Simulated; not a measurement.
# Hf(0001) / 3 layers Sc(0001) / Hf(0001): conductance against the length of the lead, part 2 of 2

A convergence study of Hf(0001) / 3 layers Sc(0001) / Hf(0001) over the length of the lead.

unnamed code; plane-wave DFT, PBE, PAW files; ballistic transport by layer matching (Landauer), zero bias.

So far, junction conductance per cell (G₀): step 2 (rung 3) 0.299; step 3 (rung 4) 0.298. Also lead conductance per cell (G₀): step 2 0.649.

## 4. Rung 5

This rung of a ladder sets the length of the lead to 17 layers.

System of this step: Hf(0001) / 3 layers Sc(0001) / Hf(0001). The cell holds 20 atoms: 17 Hf and 3 Sc. Its edges and angles: a = 3.197 Å, b = 3.197 Å, c = 51.457 Å, α = 90.0°, β = 90.0°, γ = 120.0°. It derives from Hf and Sc. Regions: lead, 17 atoms (17 Hf); films, 3 atoms (3 Sc). The structure is stacked along c, and the current runs across the ab planes.

input.yaml

```yaml
crystal:
  lattice:
    - [3.1967, 0.0, 0.0]
    - [-1.59835, 2.7684234083, 0.0]
    - [0.0, 0.0, 51.4572226742]
  atoms:
    - { symbol: Hf, position: [0.3333333333, 0.6666666667, 0.0245728381] }
    - { symbol: Hf, position: [0.6666666667, 0.3333333333, 0.0737185142] }
    - { symbol: Hf, position: [0.3333333333, 0.6666666667, 0.1228641903] }
    - { symbol: Hf, position: [0.6666666667, 0.3333333333, 0.1720098664] }
    - { symbol: Hf, position: [0.3333333333, 0.6666666667, 0.2211555426] }
    - { symbol: Hf, position: [0.6666666667, 0.3333333333, 0.2703012187] }
    - { symbol: Hf, position: [0.3333333333, 0.6666666667, 0.3194468948] }
    - { symbol: Hf, position: [0.6666666667, 0.3333333333, 0.368592571] }
    - { symbol: Sc, position: [0.3333333333, 0.6666666667, 0.4205859933] }
    - { symbol: Sc, position: [0.6666666667, 0.3333333333, 0.4754271619] }
    - { symbol: Sc, position: [0.3333333333, 0.6666666667, 0.5302683305] }
    - { symbol: Hf, position: [0.6666666667, 0.3333333333, 0.5822617529] }
    - { symbol: Hf, position: [0.3333333333, 0.6666666667, 0.631407429] }
    - { symbol: Hf, position: [0.6666666667, 0.3333333333, 0.6805531052] }
    - { symbol: Hf, position: [0.3333333333, 0.6666666667, 0.7296987813] }
    - { symbol: Hf, position: [0.6666666667, 0.3333333333, 0.7788444574] }
    - { symbol: Hf, position: [0.3333333333, 0.6666666667, 0.8279901336] }
    - { symbol: Hf, position: [0.6666666667, 0.3333333333, 0.8771358097] }
    - { symbol: Hf, position: [0.3333333333, 0.6666666667, 0.9262814858] }
    - { symbol: Hf, position: [0.6666666667, 0.3333333333, 0.9754271619] }
kpoints:
  mp_grid: { grid: [11, 11, 1] }
hamiltonian:
  xc: pbe
scf:
  occupations: { method: fermi_dirac, width: 0.1 }
output:
  transmission:
    leads: [[0, 2]]
    kmesh: [18, 18]
    e_range: [-0.27, 0.27]
    de: 0.036
```

Command:

```bash
dft run input.yaml --threads 4 --pin off --max-ram 8192MiB --backend cpu --events-out ev --progress --plain --runs-dir out
```

Numbers of over 12 decimals in the logs are rounded to 6 here.

What it wrote:

```text
[...]
Crystal: 20 atoms, lattice volume = 455.387 Å³
Basis set: ecut = 420 eV, 8979 PW (Γ)
Bands: 285, of which v1, the nominal top of the filled ones, is band 238 counted from 1 (237 counted from 0)
Symmetry: 12 space group operations
[...]
k-points: 16 of 121 (time reversal used)
[...]
--- Transmission ---
  basis      : 85 plane waves across, 66 finite elements along
  points     : 37, standing for a mesh of 18 x 18
[...]
filled         : 23.6 meV under the level at which it is neutral
    channels       : 6.481481e-1 a spin
[...]
slowest decay  : 0.0098 /Å at (0.2222, 0.2222)
  junction   : crystal 0 to crystal 0, -0.70 to 45.70 Å
    transmission   : 2.979215e-1 a spin
[...]
resistance     : 2.0878e-3 Ω µm² beyond half of each lead's own
[key lines of the parts left out:]
SCF converged after 13 iterations
Free energy (F): -273670.789206 eV
Fermi energy:    18.094728 eV
```

Run time: 1.7 min. Hardware: 4 threads of Intel Xeon Platinum 8488C (Sapphire Rapids), shared host; peak memory 3.5 GiB; 6.4 min of CPU time.

Numbers from this step:

- free energy: -273670.7892 eV
- energy at zero smearing: -273670.4549 eV
- Fermi energy: 18.09 eV
- step of the lead's potential: 1.3 meV
- ballistic conductance of the lead: 5.72e14 S/m²
- estimated errors of the lead's conductance: 0, 12.4, 2.4 % (band edges, k-mesh, distance from neutral)
- lead conductance per cell: 0.6534 G₀
- junction conductance per cell: 0.2978 G₀
- estimated errors of the junction's conductance: 0.3, 0.7, 19.8, 0.8, 1.6 % (energy step, band edges, k-mesh, leads' steps, distance from neutral)
- area resistance that the stack adds (contact term taken off, spin by spin): 2.088 fΩ m²

The conductance of the junction is 2.6e14 S/m², 0.088 % under the 2.6e14 S/m² of the last finished run, within the error estimates, leads' steps apart, of 20 and 20 %.

## 5. All levels side by side

Times are for 4 threads of Intel Xeon Platinum 8488C (Sapphire Rapids), shared host. Results by setting:

```
no.  rung (layers)  conductance of the junction (S/m²)  area resistance that the stack adds (contact term taken off, spin by spin) (fΩ m²)     time  memory (GiB)
  1              9                             2.62e14                                                                               2.061     42 s           1.5
  2             13                             2.61e14                                                                               2.082     68 s           2.3
  3             17                             2.61e14                                                                               2.088  1.7 min           3.5
```

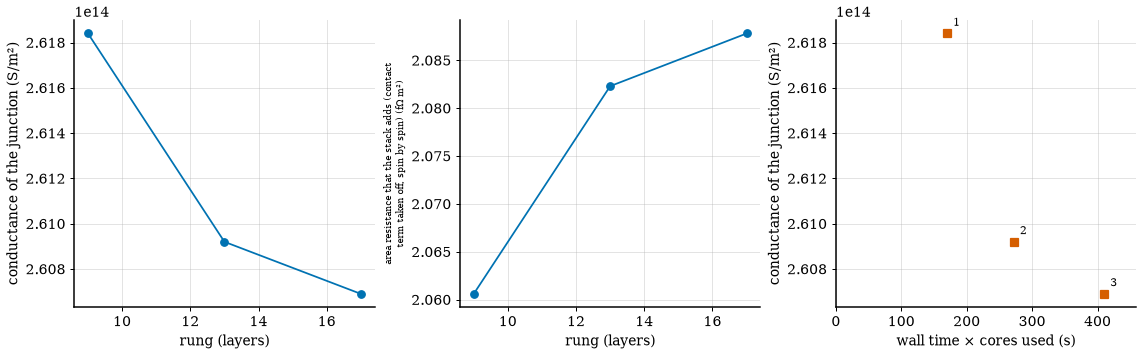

The series as plots; the last panel sets the first result against cost, with the runs numbered as in the table.

The runs together. Transmission, zone mean against energy, zero at the Fermi level:

```
energy (eV)      9     13     17
     -0.270  0.190  0.191  0.191
     -0.234  0.212  0.212  0.212
     -0.198  0.265  0.266  0.267
     -0.162  0.296  0.298  0.298
     -0.126  0.307  0.307  0.307
     -0.090  0.306  0.306  0.306
     -0.054  0.292  0.291  0.291
     -0.018  0.289  0.287  0.287
      0.018  0.298  0.298  0.298
      0.054  0.311  0.310  0.310
      0.090  0.323  0.322  0.322
      0.126  0.333  0.332  0.332
      0.162  0.340  0.339  0.338
      0.198  0.321  0.321  0.321
      0.234  0.341  0.354  0.356
      0.270  0.339  0.340  0.340
```

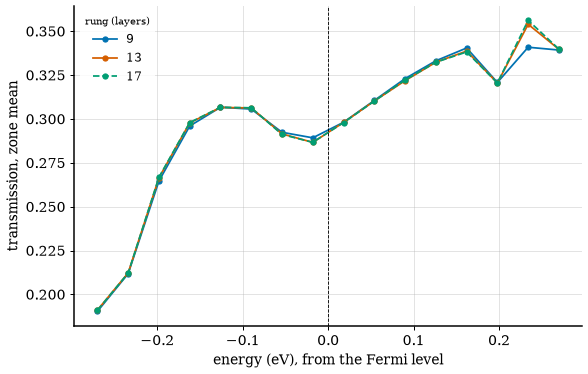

Transmission, zone mean, plotted against energy.

## 6. Summary of results

* conductance, length of the lead 9: 0.2618×10¹⁵ S/m²
* conductance, length of the lead 13: 0.2609×10¹⁵ S/m²
* conductance, length of the lead 17: 0.2607×10¹⁵ S/m²

What this shows: Over the ladder the conductance spans 0.44 %. Distance from the last rung (17, 1.7 min): 9: 0.44 % in 42 s; 13: 0.088 % in 68 s. From 9 on, every rung lies within 2 % of the last, at 41 % of its time. The area resistance, a difference of two terms and so more sensitive, spans 2.06 to 2.09 fΩ m² over the rungs at advised settings. The last rung is a reference, not a proven limit, and errors from the settings that all rungs share don't show in this ladder. Spin-orbit coupling is left out, which matters for Hf. A lead's potential steps by up to 34 meV from period to period, which the log calls too much, so longer leads could move the result. The program's error estimate for the conductance, leads' steps apart, is near 20 %. The program's estimate of the error from the leads' steps alone runs to 23 %. Sc(0001) is compressed by 3.4 % in plane to fit Hf(0001), at its own atomic volume.

[Logs are printed without paths, hosts, clocks, repeated set-up lines and the standing remarks that a program may print on its own settings, such as how far it seeks lower states.]

[Hosts, paths, dates, database ids (printed as entryN), source tags and the programs' standing remarks are cut or masked in the printed files.]
